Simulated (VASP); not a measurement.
Geometry relaxation, with input and output: Ge$_{3}$B$_{2}$C$_{3}$ (part 1 of 4)

Ge$_{3}$B$_{2}$C$_{3}$ (8 atoms in the cell), computed with Kohn-Sham DFT of a periodic cell, PBE, VASP PAW PBE potentials, recommended, no spin polarisation (VASP 6.6.1).

The structure was built on a prototype by a generator; it need not be a known phase. The run did not end well.

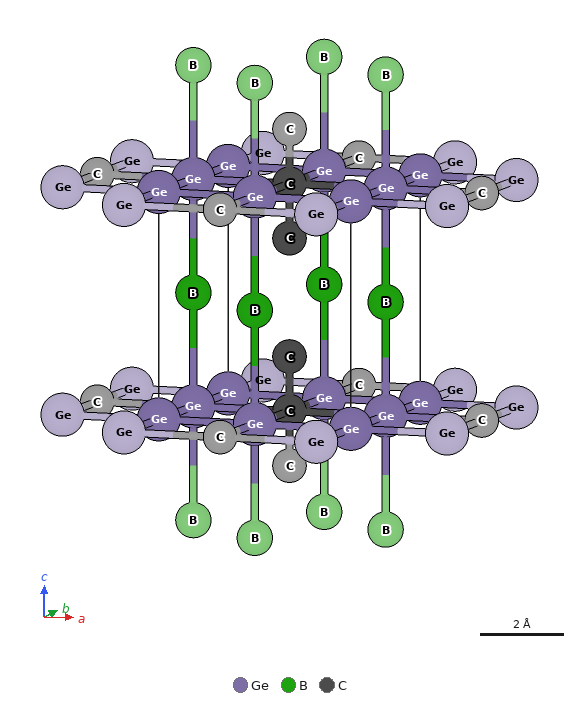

Figure 1. The structure as given in the input (ball-and-stick view of the cell of the calculation, seen slightly off an axis; neighbours outside the cell are drawn fainter).

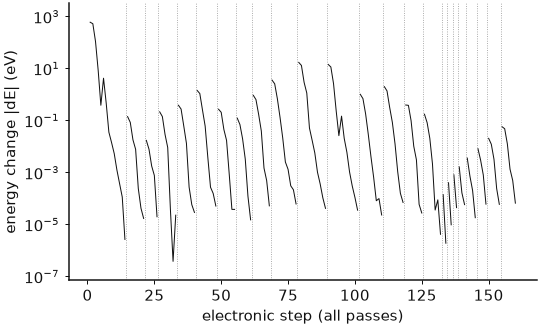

Figure 2. Convergence of the self-consistent field: energy change |dE| against the electronic step. Each stretch between dotted lines is the SCF of one geometry step of a relaxation. The 24 ionic steps take 2 to 14 electronic steps each. The density is held fixed in the first few steps, and dE rises again when its update begins.

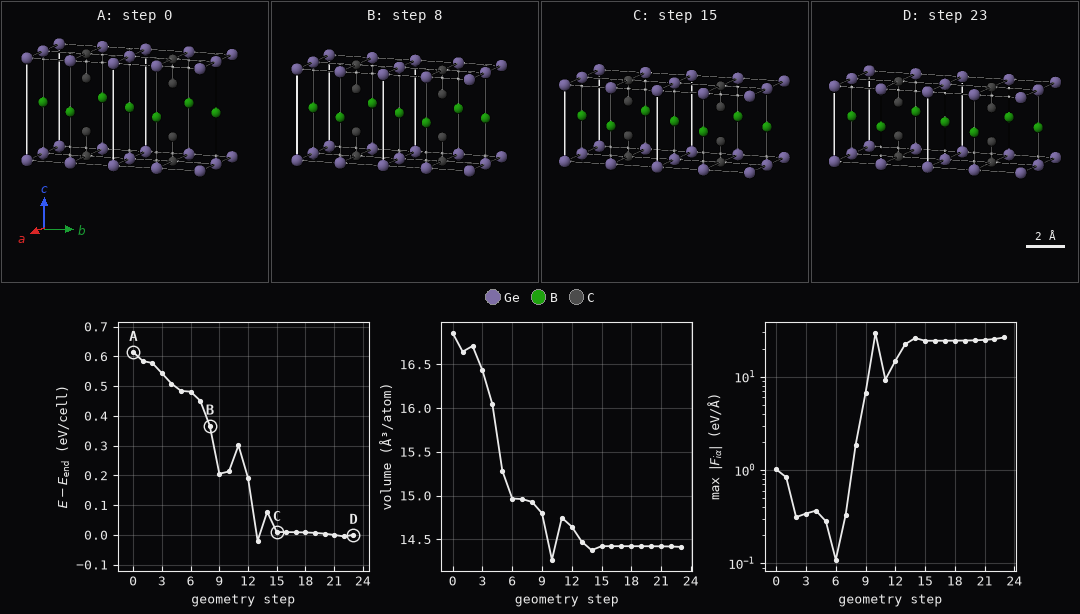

Figure 3. Frames of the relaxation (ball-and-stick view of the cell of the calculation, repeated 1 × 2 × 1, seen slightly off an axis) above the curves, on which the letters mark them (steps are counted from 0).

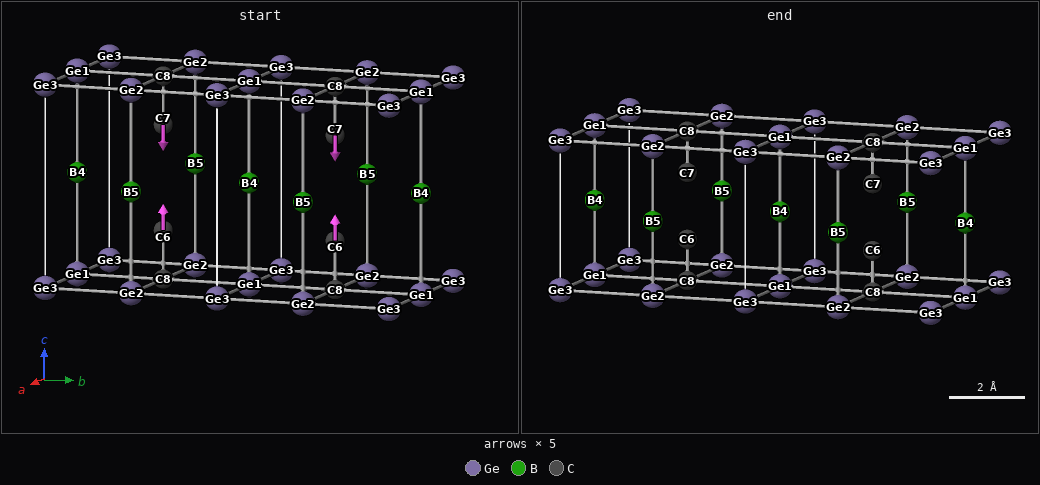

Figure 4. Before (left) and after (right) the relaxation, at one scale (ball-and-stick view of the cell of the calculation, repeated 1 × 2 × 1, seen slightly off an axis). The pink arrows give the displacements (without the part carried along by the change of the cell), magnified 5 times. The relaxation stopped without meeting its thresholds, so the last structure isn't shown to be converged. The largest moves relative to the cell, 0.15 Å, are those of C6 and C7. B and Ge stay in place. The drawn cell changes as follows: a = b 4.933 → 5.317 Å (+7.8 %), c 5.541 → 4.079 Å (−26.4 %); the volume changes by −14.5 %. Among the contacts that change: Ge1–B4 2.771 → 2.040 Å, C6–C8 1.329 → 1.132 Å, Ge1–Ge3 2.467 → 2.658 Å, Ge1–C8 2.467 → 2.658 Å. New bonds form: Ge1–B4 (2.77 → 2.04 Å), Ge2–B5 (2.77 → 2.04 Å). The space group stays P4/mmm (No. 123). The energy falls by 0.615 eV per cell of the calculation in 23 geometry steps. The largest force component goes from 1 to 26 eV/Å. (Atoms are counted from 1 in the order of the input.)

These pictures come from the run below.

**INCAR**
```
PREC     = Normal         # precision mode
ENCUT    = 520            # plane-wave cutoff, eV
EDIFF    = 1E-4           # SCF threshold, eV
ISMEAR   = 0              # smearing method
SIGMA    = 0.15           # smearing width, eV
LREAL    = F              # projectors in reciprocal space
LASPH    = T              # aspherical terms in the spheres
NELM     = 60             # most SCF steps
ALGO     = Fast           # electronic algorithm
ISIF     = 3              # what is computed and relaxed
LWAVE    = F              # write WAVECAR
LCHARG   = F              # write CHGCAR
GGA      = PE             # functional
IBRION   = 2              # ionic algorithm
NSW      = 24             # ionic steps
EDIFFG   = -0.08          # ionic threshold
```

**KPOINTS**
```
regular mesh
0
Gamma
  4 4 3
```

**POSCAR**
```
Ge3B2C3
1.0
    4.9332232900      0.0000000000      0.0000000000
    0.0000000000      4.9332232900      0.0000000000
    0.0000000000      0.0000000000      5.5414107100
Ge B C
3 2 3
Direct
    0.5000000000      0.0000000000      0.0000000000
    0.0000000000      0.5000000000      0.0000000000
    0.0000000000      0.0000000000      0.0000000000
    0.5000000000      0.0000000000      0.5000000000
    0.0000000000      0.5000000000      0.5000000000
    0.5000000000      0.5000000000      0.2398893500
    0.5000000000      0.5000000000      0.7601106500
    0.5000000000      0.5000000000      0.0000000000
```

Launch command:
```bash
cat potpaw_PBE.64/Ge_d/POTCAR potpaw_PBE.64/B/POTCAR potpaw_PBE.64/C/POTCAR > POTCAR
mpirun -np 1 vasp_std > vasp.out
```

**OSZICAR**
```
N       E                     dE             d eps       ncg     rms          rms(c)
DAV:   1     0.589636392396E+03    0.58964E+03   -0.28854E+04  1016   0.354E+03
DAV:   2     0.744372475279E+02   -0.51520E+03   -0.50267E+03   864   0.862E+02
DAV:   3    -0.326827976130E+02   -0.10712E+03   -0.10378E+03  1040   0.218E+02
DAV:   4    -0.409410895743E+02   -0.82583E+01   -0.81078E+01  1024   0.662E+01
DAV:   5    -0.413178158089E+02   -0.37673E+00   -0.37451E+00  1184   0.128E+01    0.108E+01
RMM:   6    -0.371827593061E+02    0.41351E+01   -0.14808E+01  1041   0.117E+01    0.618E+00
RMM:   7    -0.367291083415E+02    0.45365E+00   -0.20366E+00  1090   0.582E+00    0.302E+00
RMM:   8    -0.367637518613E+02   -0.34644E-01   -0.13676E+00  1234   0.348E+00    0.138E+00
RMM:   9    -0.367498404297E+02    0.13911E-01   -0.21960E-01  1066   0.198E+00    0.502E-01
RMM:  10    -0.367446317486E+02    0.52087E-02   -0.47558E-02  1157   0.882E-01    0.197E-01
RMM:  11    -0.367434103525E+02    0.12214E-02   -0.13467E-02   981   0.436E-01    0.982E-02
RMM:  12    -0.367437774850E+02   -0.36713E-03   -0.68857E-03   942   0.279E-01    0.856E-02
RMM:  13    -0.367436663688E+02    0.11112E-03   -0.20899E-03   852   0.183E-01    0.359E-02
RMM:  14    -0.367436689751E+02   -0.26062E-05   -0.40411E-04   695   0.844E-02
   1 F= -.36743669E+02 E0= -.36720456E+02  d E =-.367437E+02
       N       E                     dE             d eps       ncg     rms          rms(c)
DAV:   1    -0.368815985525E+02   -0.13793E+00   -0.12782E+01   928   0.241E+01    0.206E+00
RMM:   2    -0.367989408866E+02    0.82658E-01   -0.44215E-01  1028   0.491E+00    0.106E+00
RMM:   3    -0.367812657784E+02    0.17675E-01   -0.70003E-02  1018   0.176E+00    0.647E-01
RMM:   4    -0.367736447103E+02    0.76211E-02   -0.36950E-02  1051   0.113E+00    0.213E-01
RMM:   5    -0.367738817671E+02   -0.23706E-03   -0.80334E-03  1167   0.548E-01    0.176E-01
RMM:   6    -0.367738404454E+02    0.41322E-04   -0.15474E-03  1048   0.262E-01    0.413E-02
RMM:   7    -0.367738571301E+02   -0.16685E-04   -0.36197E-04   676   0.117E-01
   2 F= -.36773857E+02 E0= -.36750805E+02  d E =-.301882E-01
       N       E                     dE             d eps       ncg     rms          rms(c)
DAV:   1    -0.367906677921E+02   -0.16827E-01   -0.12052E+00   916   0.747E+00    0.613E-01
RMM:   2    -0.367829915563E+02    0.76762E-02   -0.38847E-02  1027   0.148E+00    0.332E-01
RMM:   3    -0.367812546365E+02    0.17369E-02   -0.58116E-03  1024   0.506E-01    0.195E-01
RMM:   4    -0.367805023214E+02    0.75232E-03   -0.37177E-03  1041   0.368E-01    0.527E-02
RMM:   5    -0.367805217404E+02   -0.19419E-04   -0.76336E-04   900   0.161E-01
   3 F= -.36780522E+02 E0= -.36757323E+02  d E =-.368528E-01
       N       E                     dE             d eps       ncg     rms          rms(c)
DAV:   1    -0.369905858921E+02   -0.21008E+00   -0.36023E+00  1004   0.211E+01    0.227E+00
RMM:   2    -0.368522136943E+02    0.13837E+00   -0.27936E-01  1023   0.511E+00    0.123E+00
RMM:   3    -0.368237683140E+02    0.28445E-01   -0.50379E-02  1019   0.191E+00    0.597E-01
RMM:   4    -0.368148176845E+02    0.89506E-02   -0.23321E-02  1044   0.996E-01    0.177E-01
RMM:   5    -0.368148560453E+02   -0.38361E-04   -0.58751E-03  1137   0.594E-01    0.141E-01
RMM:   6    -0.368148564187E+02   -0.37338E-06   -0.13752E-03  1034   0.303E-01    0.314E-02
RMM:   7    -0.368148787566E+02   -0.22338E-04   -0.32631E-04   620   0.136E-01
   4 F= -.36814879E+02 E0= -.36792554E+02  d E =-.343570E-01
       N       E                     dE             d eps       ncg     rms          rms(c)
DAV:   1    -0.371922211219E+02   -0.37736E+00   -0.71375E+00   968   0.299E+01    0.323E+00
RMM:   2    -0.369230588254E+02    0.26916E+00   -0.53139E-01  1019   0.716E+00    0.172E+00
RMM:   3    -0.368628172586E+02    0.60242E-01   -0.12303E-01  1040   0.300E+00    0.747E-01
RMM:   4    -0.368498964361E+02    0.12921E-01   -0.41454E-02  1085   0.126E+00    0.269E-01
RMM:   5    -0.368496273482E+02    0.26909E-03   -0.10057E-02  1112   0.808E-01    0.199E-01
RMM:   6    -0.368496841105E+02   -0.56762E-04   -0.27181E-03  1087   0.400E-01    0.384E-02
RMM:   7    -0.368497125529E+02   -0.28442E-04   -0.52771E-04   740   0.166E-01
   5 F= -.36849713E+02 E0= -.36829068E+02  d E =-.691908E-01
       N       E                     dE             d eps       ncg     rms          rms(c)
DAV:   1    -0.382506998702E+02   -0.14010E+01   -0.28640E+01   984   0.588E+01    0.671E+00
RMM:   2    -0.371852152875E+02    0.10655E+01   -0.22227E+00  1013   0.146E+01    0.349E+00
RMM:   3    -0.369369075337E+02    0.24831E+00   -0.52534E-01  1042   0.590E+00    0.164E+00
RMM:   4    -0.368775354448E+02    0.59372E-01   -0.17986E-01  1081   0.258E+00    0.626E-01
RMM:   5    -0.368738494842E+02    0.36860E-02   -0.45518E-02  1110   0.176E+00    0.421E-01
RMM:   6    -0.368741155870E+02   -0.26610E-03   -0.12166E-02  1116   0.788E-01    0.105E-01
RMM:   7    -0.368742685018E+02   -0.15291E-03   -0.20045E-03  1081   0.313E-01    0.568E-02
RMM:   8    -0.368743185947E+02   -0.50093E-04   -0.41513E-04   655   0.131E-01
   6 F= -.36874319E+02 E0= -.36852701E+02  d E =-.937969E-01
       N       E                     dE             d eps       ncg     rms          rms(c)
DAV:   1    -0.371402067913E+02   -0.26594E+00   -0.54329E+00  1004   0.269E+01    0.292E+00
RMM:   2    -0.369385034333E+02    0.20170E+00   -0.44172E-01  1014   0.635E+00    0.154E+00
RMM:   3    -0.368944030366E+02    0.44100E-01   -0.92414E-02  1039   0.250E+00    0.851E-01
RMM:   4    -0.368775746613E+02    0.16828E-01   -0.38489E-02  1065   0.127E+00    0.265E-01
RMM:   5    -0.368767221921E+02    0.85247E-03   -0.10811E-02  1123   0.773E-01    0.170E-01
RMM:   6    -0.368767595202E+02   -0.37328E-04   -0.23695E-03  1083   0.350E-01    0.506E-02
RMM:   7    -0.368767967687E+02   -0.37248E-04   -0.41615E-04   672   0.142E-01
   7 F= -.36876797E+02 E0= -.36854295E+02  d E =-.962750E-01
       N       E                     dE             d eps       ncg     rms          rms(c)
DAV:   1    -0.369975982955E+02   -0.12084E+00   -0.19928E+00  1032   0.101E+01    0.160E+00
RMM:   2    -0.369292310341E+02    0.68367E-01   -0.14317E-01  1015   0.298E+00    0.941E-01
RMM:   3    -0.369100167876E+02    0.19214E-01   -0.30516E-02  1041   0.118E+00    0.417E-01
RMM:   4    -0.369068291931E+02    0.31876E-02   -0.11380E-02  1038   0.671E-01    0.915E-02
RMM:   5    -0.369069490207E+02   -0.11983E-03   -0.23277E-03  1050   0.277E-01    0.461E-02
RMM:   6    -0.369069637883E+02   -0.14768E-04   -0.41433E-04   746   0.126E-01
   8 F= -.36906964E+02 E0= -.36882409E+02  d E =-.301670E-01
       N       E                     dE             d eps       ncg     rms          rms(c)
DAV:   1    -0.378168812458E+02   -0.90993E+00   -0.18110E+01  1024   0.304E+01    0.491E+00
RMM:   2    -0.371951007863E+02    0.62178E+00   -0.13168E+00  1020   0.887E+00    0.286E+00
RMM:   3    -0.370276376381E+02    0.16746E+00   -0.24633E-01  1037   0.354E+00    0.138E+00
RMM:   4    -0.369890653255E+02    0.38572E-01   -0.10708E-01  1063   0.209E+00    0.246E-01
RMM:   5    -0.369905165622E+02   -0.14512E-02   -0.22444E-02  1107   0.858E-01    0.908E-02
RMM:   6    -0.369909951850E+02   -0.47862E-03   -0.55504E-03  1150   0.383E-01    0.546E-02
RMM:   7    -0.369910462377E+02   -0.51053E-04   -0.83611E-04   844   0.148E-01
   9 F= -.36991046E+02 E0= -.36956782E+02  d E =-.114249E+00
       N       E                     dE             d eps       ncg     rms          rms(c)
DAV:   1    -0.404935537016E+02   -0.35026E+01   -0.77747E+01  1036   0.618E+01    0.101E+01
RMM:   2    -0.379722537452E+02    0.25213E+01   -0.50401E+00  1031   0.157E+01    0.591E+00
RMM:   3    -0.372981498939E+02    0.67410E+00   -0.11785E+00  1038   0.720E+00    0.288E+00
RMM:   4    -0.371692397880E+02    0.12891E+00   -0.55970E-01  1069   0.411E+00    0.121E+00
RMM:   5    -0.371482254998E+02    0.21014E-01   -0.13750E-01  1074   0.190E+00    0.366E-01
RMM:   6    -0.371506928073E+02   -0.24673E-02   -0.43647E-02  1182   0.881E-01    0.129E-01
RMM:   7    -0.371519899208E+02   -0.12971E-02   -0.14017E-02  1131   0.430E-01    0.507E-02
RMM:   8    -0.371522911208E+02   -0.30120E-03   -0.36031E-03   885   0.174E-01    0.188E-02
RMM:   9    -0.371525029776E+02   -0.21186E-03   -0.22572E-03   664   0.100E-01    0.924E-03
RMM:  10    -0.371525631435E+02   -0.60166E-04   -0.70376E-04   611   0.856E-02
  10 F= -.37152563E+02 E0= -.37115994E+02  d E =-.275766E+00
       N       E                     dE             d eps       ncg     rms          rms(c)
DAV:   1    -0.539260028161E+02   -0.16773E+02   -0.36133E+02   944   0.131E+02    0.229E+01
RMM:   2    -0.411381860205E+02    0.12788E+02   -0.27671E+01  1035   0.364E+01    0.133E+01
RMM:   3    -0.382820641386E+02    0.28561E+01   -0.65395E+00  1045   0.156E+01    0.740E+00
RMM:   4    -0.371712199259E+02    0.11108E+01   -0.26935E+00  1067   0.900E+00    0.272E+00
RMM:   5    -0.371210175543E+02    0.50202E-01   -0.76271E-01  1140   0.456E+00    0.705E-01
RMM:   6    -0.371380124711E+02   -0.16995E-01   -0.22165E-01  1145   0.181E+00    0.182E-01
RMM:   7    -0.371435464701E+02   -0.55340E-02   -0.54154E-02  1173   0.805E-01    0.933E-02
RMM:   8    -0.371445526787E+02   -0.10062E-02   -0.10734E-02  1008   0.332E-01    0.500E-02
RMM:   9    -0.371449104734E+02   -0.35779E-03   -0.39736E-03   866   0.161E-01    0.187E-02
RMM:  10    -0.371450144467E+02   -0.10397E-03   -0.11331E-03   613   0.850E-02    0.946E-03
RMM:  11    -0.371450552329E+02   -0.40786E-04   -0.44409E-04   570   0.624E-02
  11 F= -.37145055E+02 E0= -.37125778E+02  d E =-.268258E+00
       N       E                     dE             d eps       ncg     rms          rms(c)
DAV:   1    -0.511782395813E+02   -0.14033E+02   -0.29275E+02  1008   0.151E+02    0.196E+01
RMM:   2    -0.400108689582E+02    0.11167E+02   -0.29166E+01  1029   0.468E+01    0.111E+01
RMM:   3    -0.374386078067E+02    0.25723E+01   -0.13493E+01  1034   0.203E+01    0.450E+00
RMM:   4    -0.372109231044E+02    0.22768E+00   -0.26101E+00  1112   0.836E+00    0.285E+00
RMM:   5    -0.371853492099E+02    0.25574E-01   -0.14904E+00  1053   0.642E+00    0.143E+00
RMM:   6    -0.370415138773E+02    0.14384E+00   -0.38806E-01  1048   0.384E+00    0.443E-01
RMM:   7    -0.370615286737E+02   -0.20015E-01   -0.24543E-01  1121   0.186E+00    0.332E-01
RMM:   8    -0.370556855880E+02    0.58431E-02   -0.31881E-02  1072   0.100E+00    0.118E-01
RMM:   9    -0.370567054881E+02   -0.10199E-02   -0.14918E-02  1144   0.463E-01    0.450E-02
RMM:  10    -0.370570014373E+02   -0.29595E-03   -0.35499E-03   859   0.181E-01    0.230E-02
RMM:  11    -0.370571095809E+02   -0.10814E-03   -0.11031E-03   648   0.876E-02    0.656E-03
RMM:  12    -0.370571442891E+02   -0.34708E-04   -0.40006E-04   574   0.639E-02
  12 F= -.37057144E+02 E0= -.37018081E+02  d E =-.180348E+00
       N       E                     dE             d eps       ncg     rms          rms(c)
DAV:   1    -0.380525004965E+02   -0.99539E+00   -0.19452E+01  1036   0.310E+01    0.519E+00
RMM:   2    -0.373739173035E+02    0.67858E+00   -0.13972E+00  1040   0.814E+00    0.298E+00
RMM:   3    -0.371986078977E+02    0.17531E+00   -0.52268E-01  1054   0.361E+00    0.133E+00
RMM:   4    -0.371701162666E+02    0.28492E-01   -0.12833E-01  1102   0.186E+00    0.540E-01
RMM:   5    -0.371661691435E+02    0.39471E-02   -0.31424E-02  1121   0.962E-01    0.115E-01
RMM:   6    -0.371668094327E+02   -0.64029E-03   -0.10163E-02  1046   0.401E-01    0.647E-02
RMM:   7    -0.371668895622E+02   -0.80130E-04   -0.23013E-03   889   0.194E-01    0.212E-02
RMM:   8    -0.371669866354E+02   -0.97073E-04   -0.10330E-03   660   0.972E-02    0.988E-03
RMM:   9    -0.371670093292E+02   -0.22694E-04   -0.27491E-04   549   0.596E-02
  13 F= -.37167009E+02 E0= -.37142189E+02  d E =-.290213E+00
       N       E                     dE             d eps       ncg     rms          rms(c)
DAV:   1    -0.391238843362E+02   -0.19569E+01   -0.36660E+01  1084   0.434E+01    0.714E+00
RMM:   2    -0.377810128282E+02    0.13429E+01   -0.29911E+00  1039   0.112E+01    0.417E+00
RMM:   3    -0.374716782281E+02    0.30933E+00   -0.10014E+00  1053   0.483E+00    0.211E+00
```

Run time: the PBE cell relaxation behind this (8 atoms in its input) lasted 5.5 min of wall time on one MPI rank of Intel Xeon Platinum 8488C (Sapphire Rapids). The host was shared, so the time is rough.
